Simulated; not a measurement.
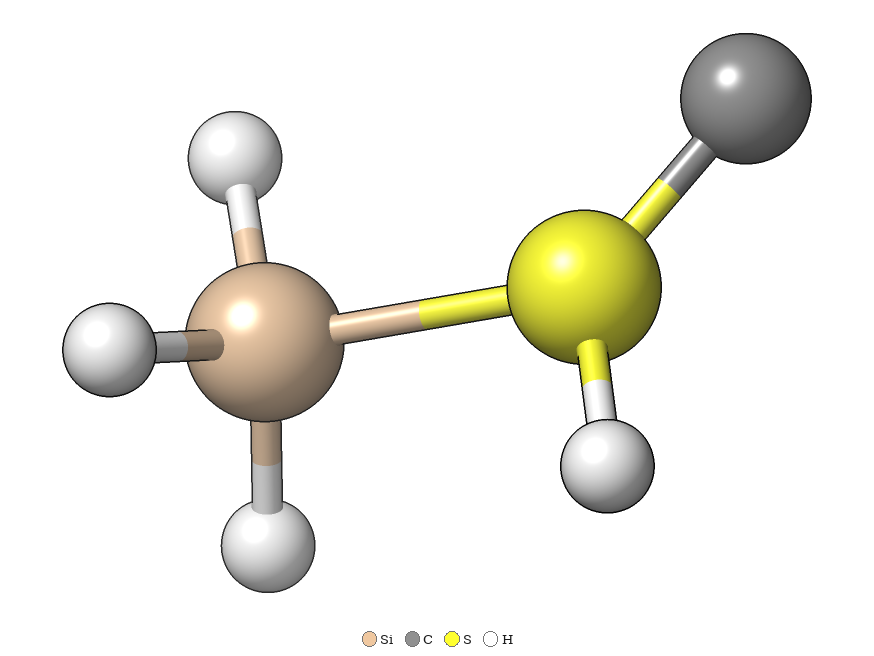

Ball-and-stick drawing of a structure.

The computed structure is the end point of a PBE0-D4/def2-TZVP optimisation. No frequency run is at hand to confirm it as a minimum.

Q: What is the molecular formula?

A: CH₄SSi, 7 atoms: 1 carbon, 4 hydrogen, 1 sulfur and 1 silicon.

Q: How many bonds of each kind are drawn?

A: 3 Si–H, 1 C–S, 1 S–Si, 1 S–H. Sticks follow a distance rule.

Timing: the PBE0-D4/def2-TZVP run behind this (7 atoms in its input) took 16 s of wall time on 2 threads of Arm Neoverse V1. The host was shared, and the program was a development build.
